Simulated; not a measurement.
**ZrNH$_{5}$SOF$_{2}$: molecular dynamics (part 1 of 3)**

ZrNH$_{5}$SOF$_{2}$, computed with RKS PBE0/def2-SVP.

It belongs to a series of runs on one base structure; here: dynamics from the highest image of the converged band. Figures and captions count atoms from 1; the log counts them from 0 in places.

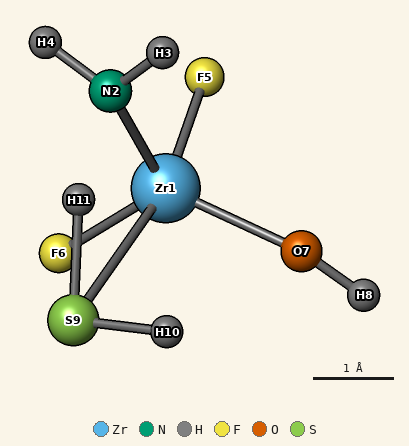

Fig. 1: The structure as given in the input (ball-and-stick view, seen at a tilt; atoms are numbered from 1 in the order of the input). Sticks mark near contacts. Bond lengths as drawn: F–Zr 1.91 Å, H–N 1.02 Å, H–O 0.96 Å, H–S 1.35 to 1.51 Å, N–Zr 2.14 Å, O–Zr 1.91 Å and S–Zr 2.92 Å.

## Input
```yaml
crystal:
  periodic: [false, false, false]
  atoms:
    - { symbol: Zr, position_ang: [-0.250378, -0.056139, 0.13516] }
    - { symbol: "N", position_ang: [-0.211714, 0.023186, 2.277356] }
    - { symbol: H, position_ang: [-0.042106, -0.813192, 2.837079] }
    - { symbol: H, position_ang: [0.224272, 0.807226, 2.765282] }
    - { symbol: F, position_ang: [1.631842, -0.163136, -0.181557] }
    - { symbol: F, position_ang: [-0.552455, 1.594484, -0.777513] }
    - { symbol: O, position_ang: [-0.846345, -1.760208, -0.496211] }
    - { symbol: H, position_ang: [-1.132302, -2.444451, -1.101857] }
    - { symbol: S, position_ang: [-2.932016, 0.396844, 1.203539] }
    - { symbol: H, position_ang: [-3.221353, -0.918871, 1.298132] }
    - { symbol: H, position_ang: [-1.710646, 0.256456, 2.086389] }
basis:
  gaussian: { orbitals: def2-SVP }
hamiltonian:
  xc: pbe0
md:
  timestep: 0.5
  n_steps: 200
  ensemble: nve
  temperature: 300.0
  initial_velocities: maxwell_boltzmann
  seed: 10865
```

Machine: 4 threads of Intel Xeon @ 2.50GHz (Skylake/Cascade Lake), 12 GiB of memory available, shared host.

Run as:
```bash
dft run input.yaml --threads 4 --pin off --max-ram 5120MiB --backend cpu --events-out ev --progress --plain --runs-dir out
```

## What the program printed
```
Engine: dft, x86_64-unknown-linux-gnu
Functional definition: PBE0
  parameter a = 0.25
  parameter kappa = 0.804
  parameter beta = 0.06672455060314922
  exchange = (1 - a)*pbe_x(kappa = kappa, mu = beta*pi^2/3) + a*exact_x
  correlation = pbe_c(beta = beta)
1379 factors; integrals over basis functions are off by at most 4.3e-4 eV
mean field evaluation 1: about -21139.0725 eV, gradient 8.5e1 eV
mean field evaluation 2: about -21095.6127 eV, gradient 1.7e2 eV
mean field evaluation 4: about -21151.6594 eV, gradient 9.6e0 eV
mean field evaluation 8: about -21151.8953 eV, gradient 3.7e-1 eV
mean field evaluation 16: about -21151.8956 eV, gradient 1.6e-4 eV
mean field -21151.89563778 eV, -777.3178274186 hartree, gradient 2.3e-5 eV, S^2 0.000000; 0 other end points of the search recorded, 0 dependent functions left out
the calculation of the forces begins
reference -21151.89570332 eV, -777.3178298272 hartree; 33, 33 occupied and 97, 97 virtual orbitals, 1379 factors
md step     0: t =     0.00 fs  T =   300.0 K  F+E_penalty+E_count = -21151.89563778 eV  E_kin = 0.349002 eV  conserved = -21151.54663578 eV  (29 SCF iters)
these checks for a lower state are left out or cut short: starts, cluster_reference, orbital_swaps, neighbouring_geometries, increment
1379 factors; integrals over basis functions are off by at most 4.4e-4 eV
mean field -21151.89245243 eV, -777.3177103590 hartree, gradient 1.5e-5 eV, S^2 0.000000; 0 other end points of the search recorded, 0 dependent functions left out
the calculation of the forces begins
reference -21151.89251797 eV, -777.3177127677 hartree; 33, 33 occupied and 97, 97 virtual orbitals, 1379 factors
md step     1: t =     0.50 fs  T =   297.3 K  F+E_penalty+E_count = -21151.89245243 eV  E_kin = 0.345877 eV  conserved = -21151.54657577 eV  (33 SCF iters)
[... from here on the SCF iterations and repeated set-up lines of each step are left out, up to the last step ...]
md step     2: t =     1.00 fs  T =   290.0 K  F+E_penalty+E_count = -21151.88380992 eV  E_kin = 0.337380 eV  conserved = -21151.54643011 eV  (33 SCF iters)
md step     3: t =     1.50 fs  T =   280.0 K  F+E_penalty+E_count = -21151.87196858 eV  E_kin = 0.325703 eV  conserved = -21151.54626520 eV  (33 SCF iters)
md step     4: t =     2.00 fs  T =   269.4 K  F+E_penalty+E_count = -21151.85950057 eV  E_kin = 0.313352 eV  conserved = -21151.54614883 eV  (33 SCF iters)
md step     5: t =     2.50 fs  T =   259.7 K  F+E_penalty+E_count = -21151.84823275 eV  E_kin = 0.302112 eV  conserved = -21151.54612107 eV  (33 SCF iters)
md step     6: t =     3.00 fs  T =   251.4 K  F+E_penalty+E_count = -21151.83861695 eV  E_kin = 0.292438 eV  conserved = -21151.54617891 eV  (33 SCF iters)
md step     7: t =     3.50 fs  T =   243.7 K  F+E_penalty+E_count = -21151.82977541 eV  E_kin = 0.283497 eV  conserved = -21151.54627856 eV  (34 SCF iters)
md step     8: t =     4.00 fs  T =   235.4 K  F+E_penalty+E_count = -21151.82018232 eV  E_kin = 0.273827 eV  conserved = -21151.54635512 eV  (33 SCF iters)
md step     9: t =     4.50 fs  T =   225.5 K  F+E_penalty+E_count = -21151.80867382 eV  E_kin = 0.262321 eV  conserved = -21151.54635265 eV  (33 SCF iters)
md step    10: t =     5.00 fs  T =   214.1 K  F+E_penalty+E_count = -21151.79531174 eV  E_kin = 0.249057 eV  conserved = -21151.54625425 eV  (33 SCF iters)
md step    11: t =     5.50 fs  T =   202.5 K  F+E_penalty+E_count = -21151.78163081 eV  E_kin = 0.235532 eV  conserved = -21151.54609851 eV  (32 SCF iters)
md step    12: t =     6.00 fs  T =   192.6 K  F+E_penalty+E_count = -21151.77003820 eV  E_kin = 0.224075 eV  conserved = -21151.54596334 eV  (32 SCF iters)
md step    13: t =     6.50 fs  T =   186.3 K  F+E_penalty+E_count = -21151.76261533 eV  E_kin = 0.216693 eV  conserved = -21151.54592191 eV  (25 SCF iters)
md step    14: t =     7.00 fs  T =   184.0 K  F+E_penalty+E_count = -21151.76001058 eV  E_kin = 0.214016 eV  conserved = -21151.54599421 eV  (25 SCF iters)
md step    15: t =     7.50 fs  T =   184.8 K  F+E_penalty+E_count = -21151.76113017 eV  E_kin = 0.214993 eV  conserved = -21151.54613680 eV  (25 SCF iters)
md step    16: t =     8.00 fs  T =   187.0 K  F+E_penalty+E_count = -21151.76378474 eV  E_kin = 0.217509 eV  conserved = -21151.54627613 eV  (32 SCF iters)
md step    17: t =     8.50 fs  T =   188.6 K  F+E_penalty+E_count = -21151.76580408 eV  E_kin = 0.219448 eV  conserved = -21151.54635608 eV  (33 SCF iters)
md step    18: t =     9.00 fs  T =   188.7 K  F+E_penalty+E_count = -21151.76592422 eV  E_kin = 0.219565 eV  conserved = -21151.54635950 eV  (30 SCF iters)
md step    19: t =     9.50 fs  T =   187.2 K  F+E_penalty+E_count = -21151.76406915 eV  E_kin = 0.217763 eV  conserved = -21151.54630643 eV  (33 SCF iters)
md step    20: t =    10.00 fs  T =   184.7 K  F+E_penalty+E_count = -21151.76105084 eV  E_kin = 0.214814 eV  conserved = -21151.54623671 eV  (33 SCF iters)
md step    21: t =    10.50 fs  T =   182.0 K  F+E_penalty+E_count = -21151.75794417 eV  E_kin = 0.211752 eV  conserved = -21151.54619252 eV  (25 SCF iters)
md step    22: t =    11.00 fs  T =   179.8 K  F+E_penalty+E_count = -21151.75541986 eV  E_kin = 0.209217 eV  conserved = -21151.54620324 eV  (25 SCF iters)
md step    23: t =    11.50 fs  T =   178.0 K  F+E_penalty+E_count = -21151.75328837 eV  E_kin = 0.207016 eV  conserved = -21151.54627198 eV  (33 SCF iters)
md step    24: t =    12.00 fs  T =   175.4 K  F+E_penalty+E_count = -21151.75046707 eV  E_kin = 0.204099 eV  conserved = -21151.54636851 eV  (32 SCF iters)
md step    25: t =    12.50 fs  T =   171.1 K  F+E_penalty+E_count = -21151.74546533 eV  E_kin = 0.199028 eV  conserved = -21151.54643777 eV  (32 SCF iters)
md step    26: t =    13.00 fs  T =   164.0 K  F+E_penalty+E_count = -21151.73723765 eV  E_kin = 0.190810 eV  conserved = -21151.54642748 eV  (32 SCF iters)
md step    27: t =    13.50 fs  T =   154.4 K  F+E_penalty+E_count = -21151.72597274 eV  E_kin = 0.179649 eV  conserved = -21151.54632334 eV  (32 SCF iters)
md step    28: t =    14.00 fs  T =   143.7 K  F+E_penalty+E_count = -21151.71329239 eV  E_kin = 0.167126 eV  conserved = -21151.54616647 eV  (25 SCF iters)
md step    29: t =    14.50 fs  T =   133.7 K  F+E_penalty+E_count = -21151.70161705 eV  E_kin = 0.155585 eV  conserved = -21151.54603187 eV  (25 SCF iters)
md step    30: t =    15.00 fs  T =   126.4 K  F+E_penalty+E_count = -21151.69302665 eV  E_kin = 0.147047 eV  conserved = -21151.54597957 eV  (25 SCF iters)
md step    31: t =    15.50 fs  T =   122.4 K  F+E_penalty+E_count = -21151.68835355 eV  E_kin = 0.142339 eV  conserved = -21151.54601504 eV  (25 SCF iters)
md step    32: t =    16.00 fs  T =   121.2 K  F+E_penalty+E_count = -21151.68708491 eV  E_kin = 0.140991 eV  conserved = -21151.54609406 eV  (25 SCF iters)
md step    33: t =    16.50 fs  T =   121.9 K  F+E_penalty+E_count = -21151.68801505 eV  E_kin = 0.141854 eV  conserved = -21151.54616127 eV  (25 SCF iters)
md step    34: t =    17.00 fs  T =   123.7 K  F+E_penalty+E_count = -21151.69008443 eV  E_kin = 0.143898 eV  conserved = -21151.54618659 eV  (25 SCF iters)
md step    35: t =    17.50 fs  T =   126.1 K  F+E_penalty+E_count = -21151.69286640 eV  E_kin = 0.146695 eV  conserved = -21151.54617187 eV  (26 SCF iters)
md step    36: t =    18.00 fs  T =   129.3 K  F+E_penalty+E_count = -21151.69655980 eV  E_kin = 0.150421 eV  conserved = -21151.54613850 eV  (26 SCF iters)
md step    37: t =    18.50 fs  T =   133.7 K  F+E_penalty+E_count = -21151.70166557 eV  E_kin = 0.155555 eV  conserved = -21151.54611090 eV  (33 SCF iters)
md step    38: t =    19.00 fs  T =   139.7 K  F+E_penalty+E_count = -21151.70859827 eV  E_kin = 0.162491 eV  conserved = -21151.54610732 eV  (33 SCF iters)
md step    39: t =    19.50 fs  T =   147.2 K  F+E_penalty+E_count = -21151.71738781 eV  E_kin = 0.171251 eV  conserved = -21151.54613698 eV  (30 SCF iters)
md step    40: t =    20.00 fs  T =   155.9 K  F+E_penalty+E_count = -21151.72753325 eV  E_kin = 0.181336 eV  conserved = -21151.54619772 eV  (33 SCF iters)
md step    41: t =    20.50 fs  T =   164.9 K  F+E_penalty+E_count = -21151.73805054 eV  E_kin = 0.191778 eV  conserved = -21151.54627290 eV  (33 SCF iters)
md step    42: t =    21.00 fs  T =   173.1 K  F+E_penalty+E_count = -21151.74775194 eV  E_kin = 0.201418 eV  conserved = -21151.54633345 eV  (33 SCF iters)
md step    43: t =    21.50 fs  T =   180.0 K  F+E_penalty+E_count = -21151.75570411 eV  E_kin = 0.209353 eV  conserved = -21151.54635130 eV  (34 SCF iters)
md step    44: t =    22.00 fs  T =   185.1 K  F+E_penalty+E_count = -21151.76163832 eV  E_kin = 0.215316 eV  conserved = -21151.54632257 eV  (34 SCF iters)
md step    45: t =    22.50 fs  T =   188.9 K  F+E_penalty+E_count = -21151.76598936 eV  E_kin = 0.219713 eV  conserved = -21151.54627674 eV  (33 SCF iters)
md step    46: t =    23.00 fs  T =   191.9 K  F+E_penalty+E_count = -21151.76944737 eV  E_kin = 0.223192 eV  conserved = -21151.54625561 eV  (33 SCF iters)
md step    47: t =    23.50 fs  T =   194.3 K  F+E_penalty+E_count = -21151.77233092 eV  E_kin = 0.226053 eV  conserved = -21151.54627800 eV  (33 SCF iters)
md step    48: t =    24.00 fs  T =   196.0 K  F+E_penalty+E_count = -21151.77430983 eV  E_kin = 0.227989 eV  conserved = -21151.54632128 eV  (33 SCF iters)
md step    49: t =    24.50 fs  T =   196.3 K  F+E_penalty+E_count = -21151.77473635 eV  E_kin = 0.228395 eV  conserved = -21151.54634145 eV  (34 SCF iters)
md step    50: t =    25.00 fs  T =   195.1 K  F+E_penalty+E_count = -21151.77330306 eV  E_kin = 0.226994 eV  conserved = -21151.54630892 eV  (33 SCF iters)
md step    51: t =    25.50 fs  T =   192.8 K  F+E_penalty+E_count = -21151.77049647 eV  E_kin = 0.224268 eV  conserved = -21151.54622852 eV  (34 SCF iters)
md step    52: t =    26.00 fs  T =   190.3 K  F+E_penalty+E_count = -21151.76753668 eV  E_kin = 0.221404 eV  conserved = -21151.54613282 eV  (33 SCF iters)
md step    53: t =    26.50 fs  T =   189.0 K  F+E_penalty+E_count = -21151.76589392 eV  E_kin = 0.219835 eV  conserved = -21151.54605860 eV  (34 SCF iters)
md step    54: t =    27.00 fs  T =   189.7 K  F+E_penalty+E_count = -21151.76671507 eV  E_kin = 0.220686 eV  conserved = -21151.54602947 eV  (34 SCF iters)
md step    55: t =    27.50 fs  T =   192.9 K  F+E_penalty+E_count = -21151.77045776 eV  E_kin = 0.224412 eV  conserved = -21151.54604566 eV  (34 SCF iters)
md step    56: t =    28.00 fs  T =   198.4 K  F+E_penalty+E_count = -21151.77688121 eV  E_kin = 0.230794 eV  conserved = -21151.54608737 eV  (34 SCF iters)
md step    57: t =    28.50 fs  T =   205.6 K  F+E_penalty+E_count = -21151.78535908 eV  E_kin = 0.239236 eV  conserved = -21151.54612339 eV  (31 SCF iters)
md step    58: t =    29.00 fs  T =   214.2 K  F+E_penalty+E_count = -21151.79536621 eV  E_kin = 0.249240 eV  conserved = -21151.54612619 eV  (33 SCF iters)
md step    59: t =    29.50 fs  T =   224.2 K  F+E_penalty+E_count = -21151.80691558 eV  E_kin = 0.260830 eV  conserved = -21151.54608544 eV  (33 SCF iters)
md step    60: t =    30.00 fs  T =   236.1 K  F+E_penalty+E_count = -21151.82071856 eV  E_kin = 0.274699 eV  conserved = -21151.54601925 eV  (33 SCF iters)
md step    61: t =    30.50 fs  T =   250.9 K  F+E_penalty+E_count = -21151.83789743 eV  E_kin = 0.291922 eV  conserved = -21151.54597587 eV  (34 SCF iters)
md step    62: t =    31.00 fs  T =   269.3 K  F+E_penalty+E_count = -21151.85924855 eV  E_kin = 0.313232 eV  conserved = -21151.54601656 eV  (33 SCF iters)
md step    63: t =    31.50 fs  T =   290.7 K  F+E_penalty+E_count = -21151.88433414 eV  E_kin = 0.338152 eV  conserved = -21151.54618244 eV  (33 SCF iters)
md step    64: t =    32.00 fs  T =   313.3 K  F+E_penalty+E_count = -21151.91090172 eV  E_kin = 0.364435 eV  conserved = -21151.54646686 eV  (33 SCF iters)
md step    65: t =    32.50 fs  T =   333.7 K  F+E_penalty+E_count = -21151.93504484 eV  E_kin = 0.388233 eV  conserved = -21151.54681230 eV  (33 SCF iters)
md step    66: t =    33.00 fs  T =   348.1 K  F+E_penalty+E_count = -21151.95214057 eV  E_kin = 0.405012 eV  conserved = -21151.54712903 eV  (33 SCF iters)
md step    67: t =    33.50 fs  T =   353.3 K  F+E_penalty+E_count = -21151.95827742 eV  E_kin = 0.410967 eV  conserved = -21151.54731029 eV  (33 SCF iters)
md step    68: t =    34.00 fs  T =   347.8 K  F+E_penalty+E_count = -21151.95189170 eV  E_kin = 0.404649 eV  conserved = -21151.54724252 eV  (33 SCF iters)
md step    69: t =    34.50 fs  T =   334.0 K  F+E_penalty+E_count = -21151.93535799 eV  E_kin = 0.388505 eV  conserved = -21151.54685316 eV  (33 SCF iters)
md step    70: t =    35.00 fs  T =   317.7 K  F+E_penalty+E_count = -21151.91578761 eV  E_kin = 0.369574 eV  conserved = -21151.54621349 eV  (35 SCF iters)
md step    71: t =    35.50 fs  T =   307.7 K  F+E_penalty+E_count = -21151.90359989 eV  E_kin = 0.357984 eV  conserved = -21151.54561629 eV  (34 SCF iters)
md step    72: t =    36.00 fs  T =   311.6 K  F+E_penalty+E_count = -21151.90800542 eV  E_kin = 0.362552 eV  conserved = -21151.54545356 eV  (34 SCF iters)
md step    73: t =    36.50 fs  T =   331.3 K  F+E_penalty+E_count = -21151.93135206 eV  E_kin = 0.385454 eV  conserved = -21151.54589779 eV  (34 SCF iters)
md step    74: t =    37.00 fs  T =   361.1 K  F+E_penalty+E_count = -21151.96680058 eV  E_kin = 0.420092 eV  conserved = -21151.54670880 eV  (35 SCF iters)
md step    75: t =    37.50 fs  T =   390.7 K  F+E_penalty+E_count = -21152.00191500 eV  E_kin = 0.454496 eV  conserved = -21151.54741854 eV  (34 SCF iters)
md step    76: t =    38.00 fs  T =   410.8 K  F+E_penalty+E_count = -21152.02554960 eV  E_kin = 0.477856 eV  conserved = -21151.54769383 eV  (30 SCF iters)
md step    77: t =    38.50 fs  T =   417.3 K  F+E_penalty+E_count = -21152.03291524 eV  E_kin = 0.485406 eV  conserved = -21151.54750970 eV  (35 SCF iters)
md step    78: t =    39.00 fs  T =   411.8 K  F+E_penalty+E_count = -21152.02618160 eV  E_kin = 0.479115 eV  conserved = -21151.54706632 eV  (34 SCF iters)
md step    79: t =    39.50 fs  T =   399.8 K  F+E_penalty+E_count = -21152.01165336 eV  E_kin = 0.465047 eV  conserved = -21151.54660670 eV  (34 SCF iters)
md step    80: t =    40.00 fs  T =   386.7 K  F+E_penalty+E_count = -21151.99614055 eV  E_kin = 0.449856 eV  conserved = -21151.54628419 eV  (34 SCF iters)
md step    81: t =    40.50 fs  T =   376.9 K  F+E_penalty+E_count = -21151.98458180 eV  E_kin = 0.438462 eV  conserved = -21151.54611983 eV  (34 SCF iters)
md step    82: t =    41.00 fs  T =   372.7 K  F+E_penalty+E_count = -21151.97960619 eV  E_kin = 0.433558 eV  conserved = -21151.54604813 eV  (34 SCF iters)
md step    83: t =    41.50 fs  T =   375.2 K  F+E_penalty+E_count = -21151.98242768 eV  E_kin = 0.436432 eV  conserved = -21151.54599591 eV  (34 SCF iters)
md step    84: t =    42.00 fs  T =   385.1 K  F+E_penalty+E_count = -21151.99390319 eV  E_kin = 0.447960 eV  conserved = -21151.54594357 eV  (34 SCF iters)
md step    85: t =    42.50 fs  T =   403.1 K  F+E_penalty+E_count = -21152.01482754 eV  E_kin = 0.468889 eV  conserved = -21151.54593902 eV  (34 SCF iters)
md step    86: t =    43.00 fs  T =   429.1 K  F+E_penalty+E_count = -21152.04522545 eV  E_kin = 0.499151 eV  conserved = -21151.54607405 eV  (34 SCF iters)
md step    87: t =    43.50 fs  T =   461.2 K  F+E_penalty+E_count = -21152.08300219 eV  E_kin = 0.536563 eV  conserved = -21151.54643894 eV  (34 SCF iters)
md step    88: t =    44.00 fs  T =   494.8 K  F+E_penalty+E_count = -21152.12266576 eV  E_kin = 0.575601 eV  conserved = -21151.54706525 eV  (34 SCF iters)
md step    89: t =    44.50 fs  T =   521.9 K  F+E_penalty+E_count = -21152.15503916 eV  E_kin = 0.607187 eV  conserved = -21151.54785245 eV  (33 SCF iters)
md step    90: t =    45.00 fs  T =   533.4 K  F+E_penalty+E_count = -21152.16904306 eV  E_kin = 0.620536 eV  conserved = -21151.54850664 eV  (34 SCF iters)
md step    91: t =    45.50 fs  T =   522.4 K  F+E_penalty+E_count = -21152.15632904 eV  E_kin = 0.607752 eV  conserved = -21151.54857723 eV  (33 SCF iters)
md step    92: t =    46.00 fs  T =   490.1 K  F+E_penalty+E_count = -21152.11788272 eV  E_kin = 0.570151 eV  conserved = -21151.54773189 eV  (33 SCF iters)
md step    93: t =    46.50 fs  T =   448.8 K  F+E_penalty+E_count = -21152.06829379 eV  E_kin = 0.522073 eV  conserved = -21151.54622075 eV  (34 SCF iters)
md step    94: t =    47.00 fs  T =   418.0 K  F+E_penalty+E_count = -21152.03124512 eV  E_kin = 0.486242 eV  conserved = -21151.54500319 eV  (30 SCF iters)
md step    95: t =    47.50 fs  T =   412.8 K  F+E_penalty+E_count = -21152.02522511 eV  E_kin = 0.480225 eV  conserved = -21151.54499971 eV  (33 SCF iters)
md step    96: t =    48.00 fs  T =   433.4 K  F+E_penalty+E_count = -21152.05036367 eV  E_kin = 0.504233 eV  conserved = -21151.54613078 eV  (33 SCF iters)
md step    97: t =    48.50 fs  T =   465.9 K  F+E_penalty+E_count = -21152.08949037 eV  E_kin = 0.542033 eV  conserved = -21151.54745723 eV  (33 SCF iters)
md step    98: t =    49.00 fs  T =   492.9 K  F+E_penalty+E_count = -21152.12159762 eV  E_kin = 0.573421 eV  conserved = -21151.54817658 eV  (33 SCF iters)
md step    99: t =    49.50 fs  T =   503.6 K  F+E_penalty+E_count = -21152.13405839 eV  E_kin = 0.585915 eV  conserved = -21151.54814362 eV  (32 SCF iters)
md step   100: t =    50.00 fs  T =   496.9 K  F+E_penalty+E_count = -21152.12565189 eV  E_kin = 0.578016 eV  conserved = -21151.54763554 eV  (33 SCF iters)
md step   101: t =    50.50 fs  T =   478.0 K  F+E_penalty+E_count = -21152.10300280 eV  E_kin = 0.556032 eV  conserved = -21151.54697044 eV  (33 SCF iters)
md step   102: t =    51.00 fs  T =   455.1 K  F+E_penalty+E_count = -21152.07583654 eV  E_kin = 0.529488 eV  conserved = -21151.54634808 eV  (33 SCF iters)
md step   103: t =    51.50 fs  T =   436.5 K  F+E_penalty+E_count = -21152.05369964 eV  E_kin = 0.507835 eV  conserved = -21151.54586415 eV  (33 SCF iters)
md step   104: t =    52.00 fs  T =   428.6 K  F+E_penalty+E_count = -21152.04420382 eV  E_kin = 0.498636 eV  conserved = -21151.54556735 eV  (33 SCF iters)
md step   105: t =    52.50 fs  T =   435.4 K  F+E_penalty+E_count = -21152.05205517 eV  E_kin = 0.506559 eV  conserved = -21151.54549608 eV  (33 SCF iters)
md step   106: t =    53.00 fs  T =   457.9 K  F+E_penalty+E_count = -21152.07834668 eV  E_kin = 0.532661 eV  conserved = -21151.54568617 eV  (33 SCF iters)
```

Timing: the PBE0/def2-SVP dynamics run behind this (11 atoms in its input) took 14 min of wall time on 4 threads of Intel Xeon Platinum 8259CL (Skylake/Cascade Lake). The machine was shared with other jobs. The program was a development build.
